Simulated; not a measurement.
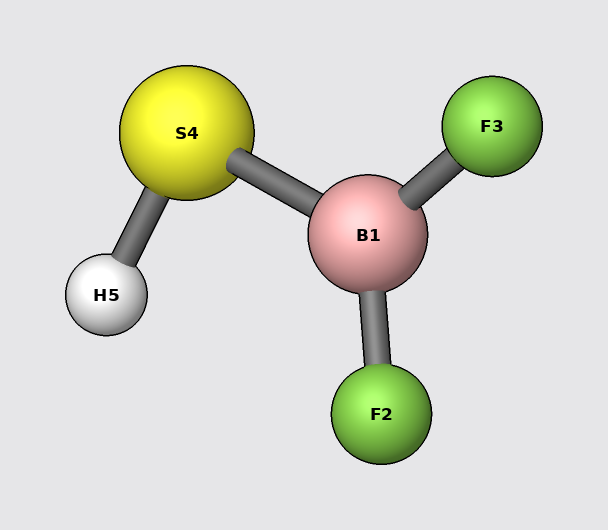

The questions are on Mulliken charges. The computed structure is the end point of a PBE0-D4/def2-TZVP optimisation. Properties computed with RKS PBE0-D4/def2-TZVP.

> Which atom carries the highest charge (most positive or least negative)?

B1 (0.47 e).

> And the lowest?

F2 (−0.23 e).

List the Mulliken charges.

| atom | value (e) |
| --- | --- |
| B1 | 0.47 |
| F2 | −0.23 |
| F3 | −0.22 |
| S4 | −0.20 |
| H5 | 0.18 |

Mulliken values depend strongly on the basis set and can even reverse the polarity of a bond.

Timing: the PBE0-D4/def2-TZVP vibrational analysis behind this (5 atoms in its input) took 17 s of wall time on 4 threads of Arm Neoverse V2. The host was shared, so the time is rough. The program was a development build.
